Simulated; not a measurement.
## CH₁₀O₂Si: geometry relaxation (part 2 of 2)

Continued. System: CH₁₀O₂Si. Method: UKS B3LYP-D4/def2-SVP. The input holds or restrains some coordinates. It belongs to a series of runs on one base structure; here: pulled along the bonds that form and break, towards end A.

Geometry of the input (Å):
```
Si -0.6002  -0.1737  -0.7731
H  0.9675  -0.7062  0.1090
H  -0.8052  -1.6141  -0.9570
H  -1.9636  0.3373  -1.1118
C  0.4806  1.0061  -1.7927
H  -0.0935  -0.0652  1.9247
O  -1.0207  0.3822  1.1709
H  1.1914  -0.7719  1.0630
O  0.9564  -0.6713  2.3197
H  1.5082  0.6720  -1.8892
H  0.4965  1.9972  -1.3497
H  0.0677  1.1022  -2.7926
H  -1.8671  0.0410  1.4478
H  0.6821  -1.5358  2.6311
```

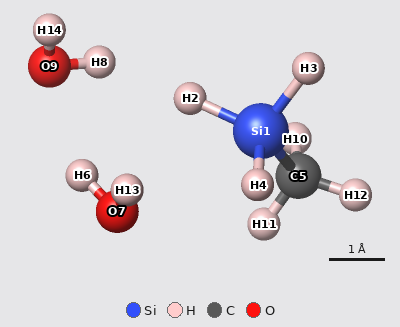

**Figure 1.** The geometry at step 9 of the log (ball-and-stick view, seen at an oblique angle; atoms are numbered from 1 in the order of the input).

### Trajectory as extended XYZ, continued
```
14
Properties=species:S:1:pos:R:3:forces:R:3 step=2 energy=-13164.42540
Si   -0.5308   -0.2206   -0.8698    0.1104   1.2275   2.2100
H     0.8803   -0.6775   -0.0604   -0.5357   0.2244   0.4450
H    -0.8027   -1.6269   -0.9629   -0.1935  -1.2281  -0.8487
H    -1.9562    0.3342   -1.1112    0.4038  -0.1046   0.4310
C     0.4878    1.0068   -1.8002    0.0266  -0.2682  -0.9937
H    -0.2048   -0.0006    1.8859   -1.5505   0.5338  -0.5918
O    -1.0315    0.4279    1.3047    2.6955  -0.2920  -0.5599
H     1.2164   -0.7809    1.2147   -0.5466  -0.1967   2.5496
O     1.0652   -0.7229    2.3419    0.2639   1.0979  -2.7796
H     1.5138    0.6710   -1.8899    0.5846  -0.1223  -0.0596
H     0.4948    1.9989   -1.3464   -0.2205   0.1855   0.3838
H     0.0654    1.1033   -2.7973   -0.1540   0.3254  -0.6218
H    -1.8809    0.0353    1.4568   -0.7928  -0.5419   0.5332
H     0.6833   -1.5482    2.6343   -0.0910  -0.8407  -0.0977
14
Properties=species:S:1:pos:R:3:forces:R:3 step=3 energy=-13164.12060
Si   -0.4447   -0.2768   -0.9960   -1.6188   1.2852   2.1803
H     0.7838   -0.6482   -0.1930   -0.0950   0.0542   1.2578
H    -0.8107   -1.6518   -0.9840   -0.3778  -1.7112  -1.3720
H    -1.9407    0.3303   -1.0987    1.1542  -0.4031   0.5991
C     0.4941    1.0108   -1.8257    0.5716   0.3845  -1.8115
H    -0.3741    0.0915    1.8523    3.9394  -2.8367   2.8288
O    -1.0630    0.5005    1.4640   -4.0049   3.3256  -3.2264
H     1.2639   -0.8083    1.3955    0.0541  -0.3511  -1.7054
O     1.2254   -0.7908    2.3384   -0.6682  -0.3511   2.2792
H     1.5218    0.6715   -1.8938    0.6253   0.0594  -0.2663
H     0.4900    1.9972   -1.3417   -0.3264  -0.1820   0.3514
H     0.0652    1.1130   -2.8127    0.0162   0.5815  -0.9370
H    -1.8940    0.0225    1.4679    0.0695  -0.4147   0.3802
H     0.6833   -1.5615    2.6278    0.6607   0.5595  -0.5582
14
Properties=species:S:1:pos:R:3:forces:R:3 step=4 energy=-13164.28204
Si   -0.4297   -0.3014   -1.0748   -2.3140   0.9142   1.7038
H     0.7285   -0.6310   -0.2531    0.3886  -0.0977   1.9721
H    -0.8218   -1.6963   -1.0408   -0.1850  -1.1987  -1.4925
H    -1.9049    0.3176   -1.0790    1.1284  -0.4188   0.5804
C     0.5048    1.0149   -1.8718    0.6237   0.3971  -1.6051
H    -0.4357    0.1324    1.8797    1.9247  -1.4567   1.0804
O    -1.1724    0.6095    1.5827   -2.0065   1.6071  -1.0943
H     1.3179   -0.8247    1.4609    0.0540  -0.0213  -1.5814
O     1.3582   -0.8726    2.4033   -0.9218  -0.5455   1.7122
H     1.5394    0.6776   -1.9101    0.4726   0.1679  -0.4039
H     0.4792    1.9831   -1.3374   -0.3415  -0.4142   0.2004
H     0.0724    1.1375   -2.8530    0.1634   0.6657  -1.0015
H    -1.9245    0.0144    1.4629    0.2513  -0.1173   0.1758
H     0.6887   -1.5611    2.6306    0.7621   0.5182  -0.2465
14
Properties=species:S:1:pos:R:3:forces:R:3 step=5 energy=-13165.10825
Si   -0.4543   -0.2909   -1.0738   -1.2446  -0.3567   0.1339
H     0.6351   -0.5979   -0.1786    0.3035  -0.0470   1.8736
H    -0.8262   -1.7473   -1.2261    0.2119   0.0958  -1.0815
H    -1.8385    0.2963   -0.9967    0.2284  -0.0295   0.6560
C     0.5065    0.9992   -1.9603    0.2963   0.2211  -0.7788
H    -0.4536    0.1637    1.8511   -0.1786   0.3210   0.2708
O    -1.2622    0.6957    1.7119   -0.2342  -0.9783  -0.3087
H     1.4022   -0.8337    1.5451    0.2059   0.0302  -0.4111
O     1.4094   -0.9252    2.5042   -0.8959  -0.3743   0.2465
H     1.5603    0.6956   -1.9797    0.1422   0.1157  -0.3829
H     0.4479    1.9269   -1.3484   -0.1728  -0.3746  -0.0982
H     0.0976    1.1979   -2.9511    0.2117   0.3418  -0.4451
H    -1.9288    0.0137    1.4586    0.5517   0.7018   0.3026
H     0.7048   -1.5942    2.6438    0.5744   0.3330   0.0229
14
Properties=species:S:1:pos:R:3:forces:R:3 step=6 energy=-13165.67251
Si   -0.4631   -0.3014   -1.0769   -0.7544  -0.1940  -0.3037
H     0.5306   -0.5633   -0.0503    0.1285  -0.1062   1.2040
H    -0.7896   -1.7370   -1.4169    0.2385   0.2587  -0.6678
H    -1.8242    0.2966   -0.8902    0.2057  -0.1283   0.3596
C     0.5071    0.9778   -2.0206    0.0909   0.1434  -0.2097
H    -0.4732    0.1955    1.9032    0.0207   0.1924   0.2388
O    -1.2758    0.7104    1.7092   -0.2677  -0.6176  -0.0813
H     1.4862   -0.8628    1.5939    0.1435   0.0250   0.0498
O     1.3881   -0.9180    2.5583   -0.6584  -0.2235  -0.2205
H     1.5712    0.7039   -2.0493    0.0359   0.0232  -0.2823
H     0.4300    1.8799   -1.3760   -0.0346  -0.1840  -0.1679
H     0.1179    1.2296   -3.0133    0.1075   0.0697  -0.1796
H    -1.9277    0.0157    1.4791    0.3694   0.5236   0.2029
H     0.7225   -1.6271    2.6500    0.3746   0.2177   0.0575
14
Properties=species:S:1:pos:R:3:forces:R:3 step=7 energy=-13165.97756
Si   -0.4633   -0.3089   -1.0679   -0.2604  -0.1389  -0.6632
H     0.4100   -0.5638    0.0710    0.1583  -0.1837   0.7029
H    -0.7231   -1.6938   -1.5963    0.1876   0.1858  -0.3347
H    -1.8050    0.2571   -0.8132   -0.1123  -0.0391   0.1588
C     0.5086    0.9639   -2.0511    0.0257   0.1174   0.1836
H    -0.5005    0.2574    1.9933    0.1475   0.0435   0.1886
O    -1.2939    0.7351    1.7050   -0.1393  -0.1084   0.1196
H     1.5443   -0.8925    1.6092    0.0400   0.0557   0.3443
O     1.3576   -0.9041    2.5672   -0.4968  -0.2238  -0.4646
H     1.5755    0.6995   -2.1080   -0.0123  -0.0272  -0.1633
H     0.4363    1.8638   -1.4087    0.0607  -0.0138  -0.1616
H     0.1225    1.2286   -3.0447   -0.0147  -0.0874  -0.0559
H    -1.9236    0.0251    1.5014    0.1233   0.1953   0.0947
H     0.7547   -1.6676    2.6431    0.2926   0.2245   0.0509
14
Properties=species:S:1:pos:R:3:forces:R:3 step=8 energy=-13166.10778
Si   -0.4693   -0.3274   -1.0794   -0.3298  -0.0663  -0.9536
H     0.3012   -0.6104    0.1182    0.2792  -0.2446   0.6720
H    -0.6047   -1.6654   -1.7549    0.1263   0.1655  -0.1489
H    -1.8551    0.1458   -0.8393   -0.0319  -0.0600   0.0843
C     0.4894    0.9813   -2.0422   -0.0372   0.0767   0.3110
H    -0.4269    0.4062    2.0025   -0.0391  -0.0896   0.1943
O    -1.2420    0.8199    1.6737   -0.0118   0.0545   0.1046
H     1.4350   -0.8811    1.6520    0.0847  -0.0235   0.2484
O     1.2863   -0.9467    2.6125   -0.4393  -0.3422  -0.3444
H     1.5565    0.7224   -2.1093    0.0231  -0.0373  -0.1027
H     0.4135    1.9002   -1.4337    0.0514   0.0294  -0.1019
H     0.1015    1.2065   -3.0455   -0.0500  -0.0921  -0.0274
H    -1.8456    0.0726    1.5448    0.1372   0.1315   0.0888
H     0.8603   -1.8242    2.7007    0.2371   0.4979  -0.0244
14
Properties=species:S:1:pos:R:3:forces:R:3 step=9 energy=-13166.16793
Si   -0.4552   -0.3573   -1.0891   -0.3894   0.0185  -0.8705
H     0.2814   -0.6928    0.1173    0.2907  -0.2724   0.5860
H    -0.5389   -1.6397   -1.8737    0.0664   0.1365  -0.0469
H    -1.8566    0.0740   -0.8215    0.0574  -0.1092  -0.0135
C     0.4875    0.9838   -2.0244   -0.0238   0.0684   0.2351
H    -0.4854    0.4680    2.1761   -0.7462   0.4401  -0.6898
O    -1.2144    0.8664    1.6197    0.8007  -0.6013   0.9383
H     1.4511   -0.9104    1.6188   -0.0010   0.0353   0.2216
O     1.2563   -0.9305    2.5724   -0.4549  -0.5662  -0.1575
H     1.5519    0.7216   -2.1248    0.0144  -0.0308  -0.0532
H     0.4262    1.9110   -1.4307    0.0336   0.0293  -0.0415
H     0.0801    1.1932   -3.0244   -0.0541  -0.0657  -0.0125
H    -1.8625    0.1428    1.5903    0.1184   0.2265  -0.0090
H     0.8786   -1.8305    2.6940    0.2877   0.6910  -0.0866
14
Properties=species:S:1:pos:R:3:forces:R:3 step=10 energy=-13166.26433
Si   -0.4498   -0.4220   -1.0711   -0.2870  -0.0188  -1.1645
H     0.2434   -0.8891    0.1111    0.3583  -0.2219   0.6852
H    -0.4468   -1.6079   -2.0047    0.0053   0.1181   0.0628
H    -1.8798   -0.1196   -0.7996    0.0004   0.0142   0.0203
C     0.4719    0.9860   -1.9401   -0.0995   0.0898   0.3416
H    -0.4475    0.5609    2.1515    0.1557  -0.1568   0.0259
O    -1.1385    0.9604    1.5994   -0.0575   0.0266   0.0594
H     1.4611   -0.8431    1.5982   -0.0103  -0.0241   0.1628
O     1.2144   -0.9295    2.5336   -0.1795   0.0846  -0.1397
H     1.5343    0.7224   -2.0740   -0.0524  -0.0278  -0.0689
H     0.4296    1.9136   -1.3442   -0.0184  -0.0519  -0.0191
H     0.0285    1.1925   -2.9281    0.0329  -0.0483   0.0338
H    -1.8360    0.2874    1.5956    0.1001   0.1246   0.0116
H     0.8152   -1.8123    2.5724    0.0519   0.0917  -0.0113
14
Properties=species:S:1:pos:R:3:forces:R:3 step=11 energy=-13166.31280
Si   -0.4518   -0.5108   -1.1031   -0.2055   0.2889  -1.0339
H     0.2075   -0.9859    0.0980    0.3552  -0.3354   0.6135
H    -0.3756   -1.6363   -2.1166   -0.0179   0.1968   0.2191
H    -1.8946   -0.2623   -0.8289   -0.0023  -0.0418  -0.0270
C     0.4336    0.9924   -1.8549   -0.1133  -0.0693   0.1836
H    -0.3923    0.6019    2.0901    0.2050  -0.1769   0.0659
O    -1.0193    1.0479    1.5002   -0.6244  -0.3329   0.0522
H     1.4219   -0.8406    1.5936    0.0120  -0.0407   0.1457
O     1.2077   -0.9395    2.5356   -0.1409   0.2054  -0.1577
H     1.5004    0.7581   -2.0134   -0.0588   0.0074  -0.0415
H     0.3695    1.8879   -1.2126   -0.0563  -0.1572   0.0131
H    -0.0161    1.2341   -2.8330    0.0525  -0.0067   0.0358
H    -1.8187    0.4810    1.5645    0.6002   0.4660  -0.0611
H     0.8278   -1.8280    2.5804   -0.0056  -0.0037  -0.0077
14
Properties=species:S:1:pos:R:3:forces:R:3 step=12 energy=-13166.34485
Si   -0.4361   -0.5303   -1.1066   -0.3004   0.0910  -1.0461
H     0.2388   -1.0294    0.0724    0.3817  -0.3171   0.7074
H    -0.3393   -1.6283   -2.1294   -0.0151   0.0134   0.0660
H    -1.8858   -0.3444   -0.8297   -0.0407   0.0132   0.0296
C     0.3987    1.0010   -1.8176   -0.0851  -0.1778   0.0870
H    -0.3622    0.6150    2.0069    0.1840  -0.1661   0.0728
O    -0.9644    1.1163    1.4352   -0.0735   0.0135  -0.0194
H     1.4207   -0.9425    1.5871    0.0402   0.0117   0.0461
O     1.1938   -0.9432    2.5294   -0.1610   0.1591  -0.0961
H     1.4664    0.8057   -2.0053    0.0351   0.0397   0.1225
H     0.2801    1.8211   -1.0984    0.0898   0.1714  -0.0280
H    -0.0459    1.2767   -2.7859   -0.1155   0.0644   0.0497
H    -1.7885    0.6095    1.4816    0.0817   0.0812  -0.0064
H     0.8237   -1.8275    2.6605   -0.0213   0.0024   0.0150
14
Properties=species:S:1:pos:R:3:forces:R:3 step=13 energy=-13166.36687
Si   -0.4217   -0.5695   -1.1233   -0.3981   0.2736  -0.7769
H     0.2413   -1.0792    0.0593    0.3871  -0.3264   0.6840
H    -0.2859   -1.6376   -2.1631    0.0048  -0.0495  -0.0256
H    -1.8793   -0.4195   -0.8565   -0.0200  -0.0087   0.0140
C     0.3794    0.9984   -1.7843    0.0128  -0.0117   0.0051
H    -0.3364    0.6319    1.9831    0.1698  -0.1742   0.0519
O    -0.9290    1.1202    1.3901    0.2566   0.1832  -0.0527
H     1.4227   -0.9642    1.5711    0.0289   0.0019   0.0306
O     1.1955   -0.9464    2.5128   -0.1336   0.2347  -0.0688
H     1.4503    0.8269   -1.9793    0.0179   0.0133   0.0330
H     0.2714    1.8260   -1.0699   -0.0136   0.0074   0.0539
H    -0.0834    1.2878   -2.7409   -0.0414   0.0214   0.0086
H    -1.7907    0.7264    1.5534   -0.2302  -0.1026   0.0311
H     0.7660   -1.8012    2.6475   -0.0411  -0.0625   0.0118
14
Properties=species:S:1:pos:R:3:forces:R:3 step=14 energy=-13166.37457
Si   -0.4200   -0.5829   -1.1235   -0.3743   0.2724  -0.8084
H     0.2475   -1.1008    0.0530    0.3876  -0.3258   0.6897
H    -0.2777   -1.6405   -2.1740   -0.0016  -0.0441  -0.0139
H    -1.8784   -0.4483   -0.8528   -0.0228  -0.0004   0.0203
C     0.3699    0.9975   -1.7686   -0.0032   0.0021   0.0437
H    -0.3242    0.6410    1.9652    0.1793  -0.1862   0.0708
O    -0.9051    1.1407    1.3708    0.2038   0.1636  -0.0628
H     1.4219   -0.9731    1.5689    0.0288  -0.0015   0.0318
O     1.1918   -0.9470    2.5098   -0.1343   0.2397  -0.0699
H     1.4420    0.8385   -1.9670    0.0149   0.0044   0.0207
H     0.2564    1.8107   -1.0383   -0.0122   0.0042   0.0405
H    -0.0998    1.2994   -2.7177   -0.0334   0.0179  -0.0016
H    -1.7748    0.7597    1.5259   -0.1926  -0.0830   0.0292
H     0.7506   -1.7951    2.6484   -0.0401  -0.0632   0.0099
14
Properties=species:S:1:pos:R:3:forces:R:3 step=15 energy=-13166.38278
Si   -0.3955   -0.6472   -1.1499   -0.4584   0.3872  -0.6710
H     0.2818   -1.1804    0.0154    0.4211  -0.3381   0.6629
H    -0.2362   -1.6754   -2.2279    0.0096   0.0047  -0.0193
H    -1.8545   -0.5607   -0.8452    0.0143  -0.0162  -0.0295
C     0.3334    0.9960   -1.7117    0.0104   0.0707   0.0323
H    -0.2930    0.6822    1.9212    0.1186  -0.1259  -0.0406
O    -0.8188    1.1899    1.2788   -0.7120  -0.2068   0.3152
H     1.4233   -1.0265    1.5532   -0.0383   0.0062   0.1664
O     1.1717   -0.9471    2.4885   -0.1635   0.0939  -0.1378
H     1.4103    0.8907   -1.9293   -0.0483   0.0155   0.0093
H     0.1955    1.7518   -0.9191    0.0104  -0.1442  -0.0914
H    -0.1630    1.3475   -2.6324    0.0206  -0.0217   0.0410
H    -1.7461    0.9510    1.5010    0.7651   0.1894  -0.1927
H     0.6912   -1.7721    2.6574    0.0506   0.0854  -0.0447
14
Properties=species:S:1:pos:R:3:forces:R:3 step=16 energy=-13166.39277
Si   -0.3868   -0.6487   -1.1394   -0.3950   0.2776  -0.7833
H     0.3319   -1.1812    0.0018    0.4056  -0.3181   0.6860
H    -0.2297   -1.6706   -2.2259   -0.0101   0.0050   0.0063
H    -1.8407   -0.5878   -0.8144   -0.0023   0.0004   0.0052
C     0.3218    0.9959   -1.7124   -0.0081  -0.0049  -0.0060
H    -0.2631    0.6829    1.8895    0.1451  -0.1809   0.0932
O    -0.8027    1.2052    1.2751    0.0226   0.0347   0.0333
H     1.4032   -0.9806    1.5837    0.0416  -0.0169   0.0399
O     1.1450   -0.9713    2.5179   -0.1599   0.2117  -0.0983
H     1.3957    0.9010   -1.9415   -0.0019  -0.0051   0.0039
H     0.1854    1.7382   -0.9141   -0.0006   0.0169   0.0002
H    -0.1870    1.3459   -2.6250   -0.0084  -0.0001   0.0122
H    -1.7100    0.9606    1.4986   -0.0136  -0.0099  -0.0016
H     0.6372   -1.7898    2.6063   -0.0152  -0.0105   0.0089
```

### Summary

- outcome: converged under the restraints of the input
- total energy: −13166.3930 eV
- mean-field energy: −13166.0896 eV
- largest force (length of the vector) at the end, held atoms and coordinates included: 0.920 eV/Å
- hardware: 4 threads of Arm Neoverse N1, 16 GiB of memory available, shared host
- wall time: 57 s (CPU time 3.6 min)
- peak memory: 0.32 GiB
